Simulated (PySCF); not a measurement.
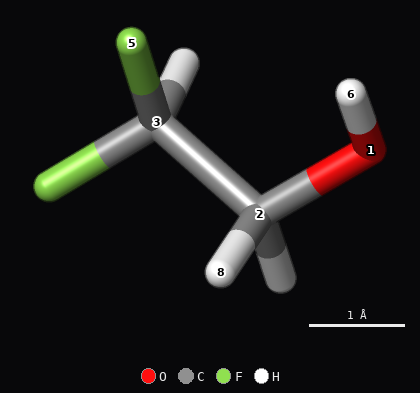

*The structure as given in the input (stick view, seen at a tilt; atoms are numbered from 1 in the order of the input).*

Bond lengths as drawn: C–C 1.51 Å, C–F 1.35 to 1.36 Å, C–H 1.10 to 1.11 Å, C–O 1.39 Å and H–O 0.96 Å.

C₂H₄F₂O: NMR shielding calculation

C₂H₄F₂O, SMILES OCC(F)F, computed with GIAO PBE0/pcSseg-1 NMR shielding, non-relativistic, gas phase (PySCF 2.14.0).

The geometry comes from this level: PBE0-D3(BJ)/def2-SVP. Figures and captions count atoms from 1; the log counts them from 0 in places.

## The input
```
{"job": {"xc": "PBE0", "basis": "pcSseg-1", "kind": "nmr", "pop": false}, "charge": 0, "multiplicity": 1}
O     -1.540585    -0.396231     0.218519
C     -0.510325     0.453867    -0.175666
C      0.819883    -0.260980    -0.172506
F      1.803965     0.588756    -0.527267
F      1.072923    -0.699164     1.089882
H     -1.343048    -0.694154     1.114074
H     -0.723192     0.802261    -1.197497
H     -0.403328     1.350158     0.467816
H      0.837268    -1.138519    -0.842535
```

The first line tells a small driver script what to run in PySCF; the rest is the geometry in Å.

Machine: 1 CPU thread, shared host.

Launched with:
```bash
OMP_NUM_THREADS=1 python <driver script> task.json out
```

## Log
```
coarse grid: 7912 points
cycle   1  E = -352.9622797024  dE =  6.480e-01  |g| = 8.352e-01  |ddm| = 2.428e+00
cycle   2  E = -352.8443682950  dE =  1.179e-01  |g| = 1.204e+00  |ddm| = 1.090e+00
cycle   3  E = -353.0767274500  dE = -2.324e-01  |g| = 5.202e-02  |ddm| = 6.852e-01
cycle   4  E = -353.0771608198  dE = -4.334e-04  |g| = 2.376e-02  |ddm| = 4.608e-02
cycle   5  E = -353.0772733564  dE = -1.125e-04  |g| = 6.346e-03  |ddm| = 1.804e-02
cycle   6  E = -353.0772793909  dE = -6.034e-06  |g| = 1.990e-03  |ddm| = 3.851e-03
final grid: 78320 points
cycle   7  E = -353.1296682232  dE = -2.800e-05  |g| = 8.633e-03  |ddm| = 1.574e-02
cycle   8  E = -353.1296550283  dE =  1.319e-05  |g| = 1.247e-02  |ddm| = 1.115e-02
cycle   9  E = -353.1296812209  dE = -2.619e-05  |g| = 4.969e-04  |ddm| = 6.605e-03
cycle  10  E = -353.1296812636  dE = -4.273e-08  |g| = 1.884e-04  |ddm| = 4.862e-04
cycle  11  E = -353.1296812706  dE = -6.933e-09  |g| = 4.920e-05  |ddm| = 1.428e-04
cycle  12  E = -353.1296812709  dE = -3.158e-10  |g| = 1.676e-05  |ddm| = 3.426e-05
```

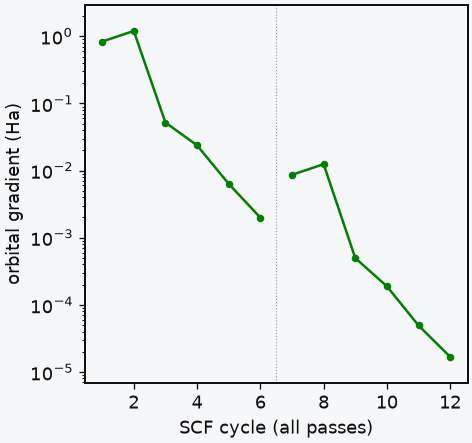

*Convergence of the self-consistent field: orbital gradient against the SCF cycle. The dotted line marks the change from a coarse to the final integration grid.*

The first 6 cycles use a coarse grid, the final grid takes over at cycle 7, and the field converges after 12 cycles in all.

```
converged SCF energy = -353.1296812709

GIAO shielding tensors (ppm)
atom      isotropic    diamagn.    paramagn.     s11        s22        s33       span
  0 O      321.359     387.603     -66.244    288.067    310.865    365.145     77.078
  1 C      119.007     245.512    -126.506     96.222    109.735    151.064     54.842
  2 C       65.542     241.011    -175.469     49.717     69.420     77.489     27.771
  3 F      323.397     471.484    -148.087    229.083    339.058    402.049    172.966
  4 F      323.469     473.848    -150.379    234.907    350.239    385.261    150.354
  5 H       30.745      31.673      -0.928     21.097     28.782     42.356     21.258
  6 H       27.697      28.390      -0.693     23.835     27.651     31.605      7.770
  7 H       27.641      28.891      -1.250     23.816     27.324     31.784      7.968
  8 H       25.592      27.913      -2.321     23.063     24.637     29.077      6.014
```

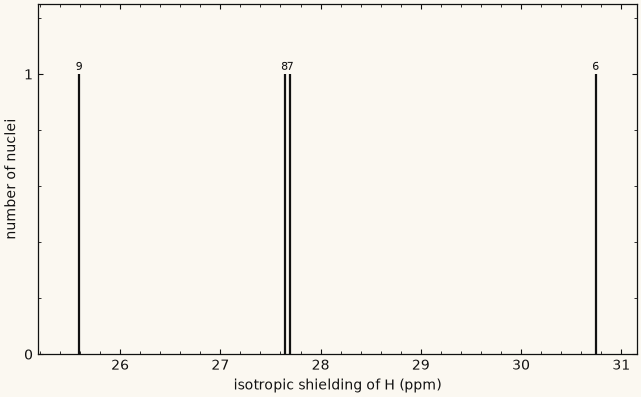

*Isotropic shieldings of the hydrogen nuclei in this fixed geometry, labelled by atom number; shielding grows to the right, so chemical shift grows to the left.*

The least shielded is H9 (25.6 ppm), the most shielded H6 (30.7 ppm).

## Results in brief

```csv
quantity,value
outcome,converged
total energy,−353.129681 hartree
HOMO,−8.41 eV
LUMO,1.44 eV
dipole moment,0.41 D
"isotropic shielding, O",321.4 ppm
"isotropic shielding, C",65.5 to 119.0 ppm
"isotropic shielding, F",323.4 to 323.5 ppm
"isotropic shielding, H",25.6 to 30.7 ppm
wall time,5.2 s
peak memory,0.5 GiB
```

Hardware: one thread of Arm Neoverse V1. The machine was shared with other jobs.
